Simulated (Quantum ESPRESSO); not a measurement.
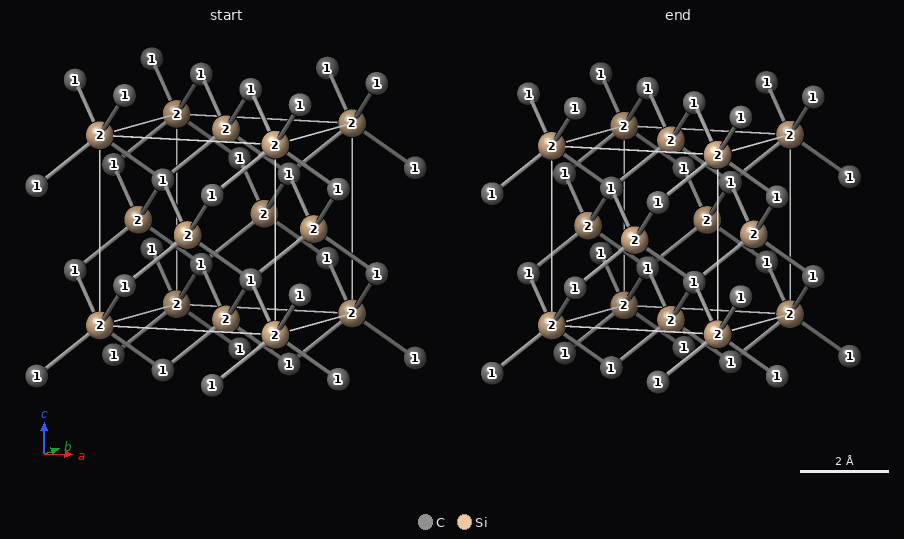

The structure of solid SiC (a generated structure, set up in F-43m) before (left) and after (right) a relaxation, at one scale.

Style: ball-and-stick. Shown: the conventional cell (4 times the calculation's cell), slightly off an axis. Lengths and directions refer to the drawn axes.

The run lets cell and atoms move.

All numbers below come from Kohn-Sham DFT of a periodic cell, LDA, PseudoDojo 0.4.1 SR LDA standard in Quantum ESPRESSO 7.5.

Input file:
```
&CONTROL
  calculation = 'vc-relax'
  prefix = 'pwscf'
  outdir = './tmp'
  pseudo_dir = './pseudo'
  tprnfor = .true.
  tstress = .true.
  disk_io = 'low'
  nstep = 40
  forc_conv_thr = 0.0004
  etot_conv_thr = 1d-05
/
&SYSTEM
  ibrav = 0
  nat = 2
  ntyp = 2
  ecutwfc = 82
  nbnd = 9
  occupations = 'fixed'
/
&ELECTRONS
  conv_thr = 4d-10
  electron_maxstep = 120
  mixing_beta = 0.5
/
&IONS
  ion_dynamics = 'bfgs'
/
&CELL
  cell_dynamics = 'bfgs'
  press = 450
  press_conv_thr = 0.3
/
ATOMIC_SPECIES
C     12.0110 C.upf
Si    28.0850 Si.upf
CELL_PARAMETERS angstrom
   0.0000000000    2.1800000000    2.1800000000
   2.1800000000    0.0000000000    2.1800000000
   2.1800000000    2.1800000000    0.0000000000
ATOMIC_POSITIONS crystal
C      0.2500000000    0.2500000000    0.2500000000
Si     0.0000000000    0.0000000000    0.0000000000
K_POINTS automatic
13 13 13 0 0 0
```

Command:
```bash
OMP_NUM_THREADS=1 pw.x -in pw.in > pw.out
```

Question: Summarise the run.

Answer: The energy rises by 170 meV per atom in 4 geometry steps. With the target pressure of 45 GPa, the enthalpy E + pV changes by −291 meV per atom. All forces vanish by symmetry, so only the cell relaxes. Pressure: −5.25 GPa at the start and 45.02 GPa at the end. No atom moves by more than 0.005 Å relative to the cell. The drawn cell changes as follows: a = b = c 4.360 → 4.116 Å (−5.6 %); the volume changes by −15.9 %. Among the contacts that change: C1–Si2 1.888 → 1.782 Å. The space group stays F-43m (No. 216). The run took 79 s on 1 thread of Intel(R) Xeon(R) Platinum 8375C CPU @ 2.90GHz (Ice Lake) (shared host), peak memory 0.06 GiB.
